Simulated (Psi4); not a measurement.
**C2H4OS (SMILES CC(=O)S) at PBE0/def2-SVP**

Aim: the energy change on altering one bond length of C2H4OS at PBE0/def2-SVP, from 2 runs. 

The results are computed with Psi4 1.11.

5 further runs of the same task are left out: 4 that didn't finish, 1 set aside as unsound or not needed.

## (1) The molecule

C2H4OS has 8 atoms, charge 0, and is taken as a singlet. As SMILES, `CC(=O)S`. The coordinates come from a PBE0-D4/def2-TZVP relaxation. This is one conformer, not always the lowest.

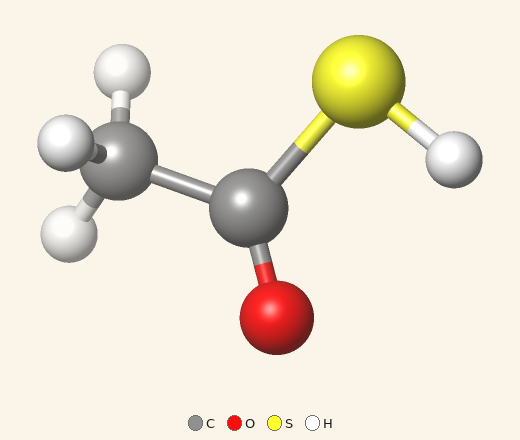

The structure, seen from a chosen angle (carbon grey, oxygen red, sulfur yellow, hydrogen white).

## (2) The energy at PBE0/def2-SVP

input.inp reads:

```
memory 2200 mb

molecule {
  0 1
  C
  C 1 r2
  O 2 r3 1 a3
  S 2 r4 3 a4 1 d4
  H 1 r5 2 a5 3 d5
  H 1 r6 5 a6 2 d6
  H 1 r7 5 a7 6 d7
  H 4 r8 2 a8 3 d8

  r2 = 1.502004
  r3 = 1.196863
  a3 = 124.3448
  r4 = 1.78977
  a4 = 122.88701
  d4 = 178.65562
  r5 = 1.089128
  a5 = 109.12214
  d5 = -25.06441
  r6 = 1.090576
  a6 = 110.59696
  d6 = 123.51047
  r7 = 1.093484
  a7 = 108.72832
  d7 = 118.48254
  r8 = 1.342552
  a8 = 94.22126
  d8 = -2.1254
  units angstrom
  symmetry c1
  no_reorient
  no_com
}

set basis def2-SVP
set reference rks
set puream true
set e_convergence 1e-09
set d_convergence 1e-08
set scf_type pk
set dft_radial_points 99
set dft_spherical_points 590

result, w = energy('pbe0', return_wfn=True)
oeprop(w, 'MULLIKEN_CHARGES', 'DIPOLE', 'WIBERG_LOWDIN_INDICES')
```

Run with:

```
psi4 -i input.inp -o input.out -n 1
```

input.out:

```text
[...]
  Running in c1 symmetry.
[...]
  Nuclear repulsion =  154.200146608682161
[...]
  Multiplicity = 1
[...]
  Nalpha       = 20
  Nbeta        = 20
[...]
    Number of basis functions: 80
[...]
   @RKS iter   1:  -551.26086528641645   -1.65377e-01   8.54881e-03 DIIS/ADIIS
[...]
   @RKS iter  12:  -551.48700208619414   -1.02318e-12   4.73922e-09 DIIS
[...]
    Orbital Energies [Eh]
    ---------------------
    Doubly Occupied:
       1A    -89.019052     2A    -19.214729     3A    -10.352318
       4A    -10.253317     5A     -8.022080     6A     -5.963993
       7A     -5.959940     8A     -5.955265     9A     -1.084173
      10A     -0.813092    11A     -0.753864    12A     -0.563049
      13A     -0.494012    14A     -0.477188    15A     -0.471442
      16A     -0.414950    17A     -0.397162    18A     -0.394935
      19A     -0.283932    20A     -0.278421
[...]
  @RKS Final Energy:  -551.48700208619414
   => Energetics <=
    Nuclear Repulsion Energy =            154.2001466086821608
    One-Electron Energy =               -1064.1652727546716051
    Two-Electron Energy =                 393.5048493259567408
    DFT Exchange-Correlation Energy =     -35.0267252661615345
    Empirical Dispersion Energy =           0.0000000000000000
    VV10 Nonlocal Energy =                  0.0000000000000000
    Total Energy =                       -551.4870020861942521
[...]
 Multipole Moments:
 ------------------------------------------------------------------------------------
     Multipole            Electronic (a.u.)      Nuclear  (a.u.)        Total (a.u.)
 ------------------------------------------------------------------------------------
 L = 1.  Multiply by 2.5417464519 to convert [e a0] to [Debye]
 Dipole X            :          0.0395942           -0.0911937           -0.0515995
 Dipole Y            :          1.1165963           -0.7311065            0.3854898
 Dipole Z            :          3.4685367           -3.9599011           -0.4913644
 Magnitude           :                                                    0.6266609
[...]
  Mulliken Charges: (a.u.)
   Center  Symbol    Alpha    Beta     Spin     Total
       1     C     3.02181  3.02181  0.00000 -0.04361
       2     C     3.01231  3.01231  0.00000 -0.02461
       3     O     4.10050  4.10050  0.00000 -0.20100
       4     S     8.03525  8.03525  0.00000 -0.07051
       5     H     0.46068  0.46068  0.00000  0.07863
       6     H     0.46651  0.46651  0.00000  0.06697
       7     H     0.45507  0.45507  0.00000  0.08986
       8     H     0.44787  0.44787  0.00000  0.10427
   Total alpha = 20.00000, Total beta = 20.00000, Total charge =  0.00000
[...]
```

Run time: 10 s. Hardware: 1 thread of Intel Xeon 6975P-C (Granite Rapids), shared host; peak memory 1.2 GiB.

## (3) The distorted shape: energy and forces at PBE0/def2-SVP

c2h4os.py reads:

```python
import psi4

psi4.set_memory('2200 MB')
psi4.set_num_threads(1)
psi4.set_output_file('output.dat', False)

geom = psi4.geometry("""
0 1
C     -0.071407     1.495339     0.050873
C      0.278630    -0.411990    -0.177640
O      1.155120    -0.860900    -0.857880
S     -0.880520    -1.440710     0.717560
H      0.847163     2.051109    -0.132287
H     -0.464937     1.720779     1.042673
H     -0.818747     1.799239    -0.687257
H     -0.368420    -2.592290     0.254890
units angstrom
symmetry c1
""")

psi4.set_options({
    'basis': 'def2-SVP',
    'puream': True,
    'e_convergence': 1e-09,
    'd_convergence': 1e-08,
    'scf_type': 'pk',
    'dft_radial_points': 99,
    'dft_spherical_points': 590,
})

result = psi4.gradient("pbe0", molecule=geom)
print('gradient / Eh bohr^-1')
print(result.np.round(6))
```

Run with:

```
python c2h4os.py
```

output.dat:

```text
[...]
  Running in c1 symmetry.
[...]
  Nuclear repulsion =  145.224925265358962
[...]
  Multiplicity = 1
[...]
  Nalpha       = 20
  Nbeta        = 20
[...]
    Number of basis functions: 80
[...]
   @RKS iter   1:  -551.21506828773681   -4.89784e-01   8.43532e-03 ADIIS/DIIS
[...]
   @RKS iter  12:  -551.43704868459770   -2.04636e-12   6.81101e-09 DIIS
[...]
    Orbital Energies [Eh]
    ---------------------
    Doubly Occupied:
       1A    -89.031865     2A    -19.234010     3A    -10.373623
       4A    -10.266407     5A     -8.034065     6A     -5.976131
       7A     -5.971971     8A     -5.967091     9A     -1.092463
      10A     -0.800073    11A     -0.713308    12A     -0.563423
      13A     -0.481276    14A     -0.458499    15A     -0.446864
      16A     -0.423431    17A     -0.412303    18A     -0.387852
      19A     -0.291571    20A     -0.274033
[...]
  @RKS Final Energy:  -551.43704868459770
   => Energetics <=
    Nuclear Repulsion Energy =            145.2249252653589622
    One-Electron Energy =               -1046.1214228336889391
    Two-Electron Energy =                 384.3774531788027957
    DFT Exchange-Correlation Energy =     -34.9180042950705811
    Empirical Dispersion Energy =           0.0000000000000000
    VV10 Nonlocal Energy =                  0.0000000000000000
    Total Energy =                       -551.4370486845976984
[...]
 Multipole Moments:
 ------------------------------------------------------------------------------------
     Multipole            Electronic (a.u.)      Nuclear  (a.u.)        Total (a.u.)
 ------------------------------------------------------------------------------------
 L = 1.  Multiply by 2.5417464519 to convert [e a0] to [Debye]
 Dipole X            :         -0.0409165           -0.3742486           -0.4151650
 Dipole Y            :         -4.7568556            4.9310549            0.1741993
 Dipole Z            :          0.2152438            0.0559341            0.2711779
 Magnitude           :                                                    0.5255900
[...]
  -Total Gradient:
     Atom            X                  Y                   Z
    ------   -----------------  -----------------  -----------------
       1       -0.006446101410     0.060486115863     0.009269663707
       2       -0.000868550494    -0.048966285694     0.001823603415
       3        0.015274915869    -0.017778426619    -0.011688906602
       4        0.001447282953    -0.015478112270    -0.000846375032
       5       -0.008914648936     0.004726765010     0.001172290975
       6       -0.000161454941     0.006920229086    -0.007207337546
       7        0.002646147974     0.006206921411     0.005516369522
       8       -0.002979498345     0.003880831838     0.001961996863
[...]
```

The script printed:

```text
gradient / Eh bohr^-1
[[-0.006446  0.060486  0.00927 ]
 [-0.000869 -0.048966  0.001824]
 [ 0.015275 -0.017778 -0.011689]
 [ 0.001447 -0.015478 -0.000846]
 [-0.008915  0.004727  0.001172]
 [-0.000161  0.00692  -0.007207]
 [ 0.002646  0.006207  0.005516]
 [-0.002979  0.003881  0.001962]]
```

Run time: 12 s. Hardware: 1 thread of Intel Xeon 6975P-C (Granite Rapids), shared host; peak memory 1.1 GiB.

## (4) Results

Level: PBE0/def2-SVP.

| quantity | value |
| --- | --- |
| first shape: total energy | -551.48700 Eh |
| first shape: dipole moment | 1.59 D |
| first shape: HOMO energy | -7.58 eV |
| first shape: LUMO energy | -0.40 eV |
| first shape: HOMO–LUMO gap | 7.17 eV |
| distorted shape: total energy | -551.43705 Eh |
| distorted shape: dipole moment | 1.34 D |
| distorted shape: HOMO energy | -7.46 eV |
| distorted shape: LUMO energy | -0.53 eV |
| distorted shape: HOMO–LUMO gap | 6.93 eV |
| distorted shape: largest force on an atom | 3.164 eV/Å |
| energy change with the C1–C2 bond stretched from 1.502 to 1.953 Å | 1.359 eV |

With the C1–C2 bond stretched from 1.502 to 1.953 Å the energy rises by 1.36 eV (131 kJ/mol). The first shape isn't relaxed at this level, so the change isn't measured from a minimum. Mulliken charges (first shape) run from -0.20 on O3 to +0.10 on H8.
